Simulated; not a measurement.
Calibrating r2SCAN0-D4/def2-TZVPP on fluorocarbon molecules

The atomisation enthalpy at 298 K in kJ/mol of 7 fluorocarbon molecules: x at r2SCAN0-D4/def2-TZVPP, y from tabulated heats of molecules and atoms (Active Thermochemical Tables, CRC Handbook of Chemistry and Physics). Shapes, held fixed at every level: PBE0-D4/def2-TZVP. Flexible molecules stand in one conformer, not always the lowest. Computed values hold a harmonic thermal term (PBE0-D4/def2-TZVP) and the atoms' spin-orbit lowering. Programs: an electronic-structure code.

| molecule | x (kJ/mol) | y (kJ/mol) |
| --- | --- | --- |
| CH2F2 (difluoromethane) | 1715 | 1763 |
| CHF3 (trifluoromethane) | 1812 | ? |
| C2H2F2 (vinylidene fluoride) | 2328 | 2361 |
| C2H4F2 (1,2-difluoroethane) | 2858 | 2915 |
| C2H4F2 (1,1-difluoroethane) | 2917 | 2965 |
| C2H3F3 (1,1,2-trifluoroethane) | 2925 | 3057 |
| C4F8 (octafluorocyclobutane) | 4915 | 5045 |

**Question.** Fit y = c + s·x to the known rows and predict y for CHF3.

**Answer.** 
1. Means of the 6 rows: x = 2943.00, y = 3017.7.
2. Σ(Δx)² = 5783218, Σ(Δx·Δy) = 5951870, so the slope is 5951870/5783218 = 1.0292.
3. Intercept: 3017.7 − (1.0292) × 2943.00 = -11.2. The largest residual of the fit is 58.
4. CHF3: -11.2 + 1.0292 × 1812 = 1854 kJ/mol.

The tabulated heats give 1869 kJ/mol, so the prediction is off by -15 kJ/mol, within the largest residual. Uncorrected, r2SCAN0-D4/def2-TZVPP misses CHF3 by -57 kJ/mol, and the other rows by 75 on average. With references in doubt, neither the misses nor the line can be laid on the level alone. C4F8 lies far out in x and weighs most in the slope. Left out in turn, the other rows are missed by 30 kJ/mol on average, so much of the error is systematic among these molecules. The heats of C4F8 (octafluorocyclobutane) come from older tables and can be uncertain by 10 kJ/mol or more. The tabulated values of C2H2F2, C2H3F3 are in doubt (older tables, estimates, or at odds with other calculations) and kept here.

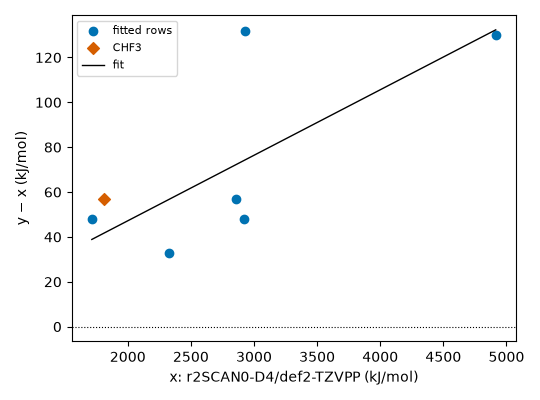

The correction y − x against x, with the fitted line and the withheld molecule.

Wall times with 5 to 12 atoms in the input: r2SCAN0-D4/def2-TZVPP single point (7 runs), 0.8 to 6.5 s each on 2 to 4 threads, plus one NVIDIA H100 GPU for one of the runs; PBE0-D4/def2-TZVP vibrational analysis (7 runs), 7 to 87 s each on 2 to 4 threads, plus one NVIDIA H100 GPU for one of the runs. They ran on 2 to 4 threads of AMD EPYC 7R13 or Arm Neoverse V2 (where recorded), plus one NVIDIA H100 GPU for 2 of the runs. Each time covers all that its run computed. Some hosts and some GPUs were shared, and the program was a development build.
